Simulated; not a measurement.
# B3H3O3 (charge +1): single-point calculation

The run: single-point calculation of B3H3O3, charge +1, multiplicity 2. Method and program: HF/STO-3G, UHF.

The geometry was optimised with HF/STO-3G.

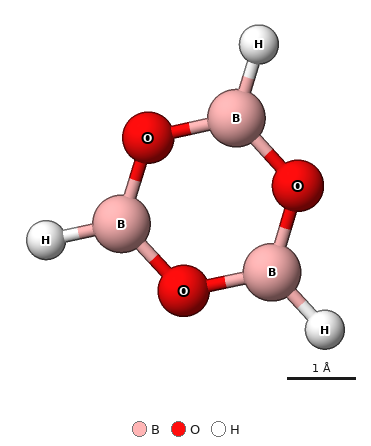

Fig. 1: The structure (ball-and-stick view, seen on its broad side). Bond lengths as drawn: B–H 1.16 Å and B–O 1.36 Å.

The input
```yaml
crystal:
  periodic: [false, false, false]
  atoms:
    - {symbol: B, position_ang: [1.293655, 0.115117, -0.422062]}
    - {symbol: O, position_ang: [0.607302, -1.044076, -0.619316]}
    - {symbol: B, position_ang: [-0.682658, -1.165539, -0.201030]}
    - {symbol: O, position_ang: [-1.285832, -0.114430, 0.419509]}
    - {symbol: B, position_ang: [-0.610988, 1.050416, 0.623075]}
    - {symbol: O, position_ang: [0.678538, 1.158488, 0.199809]}
    - {symbol: H, position_ang: [2.394656, 0.213105, -0.781290]}
    - {symbol: H, position_ang: [-1.263672, -2.157502, -0.372146]}
    - {symbol: H, position_ang: [-1.131001, 1.944421, 1.153350]}
basis:
  gaussian: {orbitals: STO-3G}
total_charge: 1
magnetization: {spin_polarized: true, initial_magnetization: 1}
hamiltonian: {xc: hf}
```

Hardware: 1 thread of Arm Neoverse V2, 24 GiB of memory available, shared host.

Command:
```bash
dft run input.yaml --threads 1 --pin off --max-ram 3480MiB --events-out events.jsonl --progress --plain --runs-dir runs
```

The program's output
```
Functional definition: HF
  name "HF"
  exchange = exact_x
  correlation = 0
474 factors; integrals over basis functions are off by at most 3.6e-5 eV
mean field evaluation 1: about -8059.7674 eV, gradient 2.6e1 eV
mean field evaluation 2: about -8059.9260 eV, gradient 2.6e1 eV
mean field evaluation 4: about -8065.0370 eV, gradient 3.3e0 eV
mean field evaluation 8: about -8065.7031 eV, gradient 7.3e-1 eV
mean field evaluation 16: about -8066.0827 eV, gradient 5.2e-1 eV
mean field evaluation 32: about -8065.8320 eV, gradient 7.0e-1 eV
mean field evaluation 64: about -8062.0826 eV, gradient 2.2e1 eV
mean field evaluation 96: about -8065.5453 eV, gradient 2.8e0 eV
mean field evaluation 128: about -8065.3935 eV, gradient 9.6e-1 eV
mean field evaluation 160: about -8064.2468 eV, gradient 1.1e1 eV
mean field -8066.09313535 eV, -296.4234553297 hartree, gradient 2.0e-5 eV, S^2 0.760016; 5 other end points of the search recorded, 0 dependent functions left out
reference -8066.09313535 eV, -296.4234553297 hartree; 21, 20 occupied and 12, 13 virtual orbitals, 474 factors
Total energy: -8066.09313535 eV, -296.4234553297 hartree
```

Key numbers

```tsv
quantity	value
outcome	converged
total energy	−296.423455 hartree
basis functions	33
⟨S²⟩	0.760
SCF solution under orbital rotations	stable
wall time	1.8 s
peak memory	0.083 GiB
```
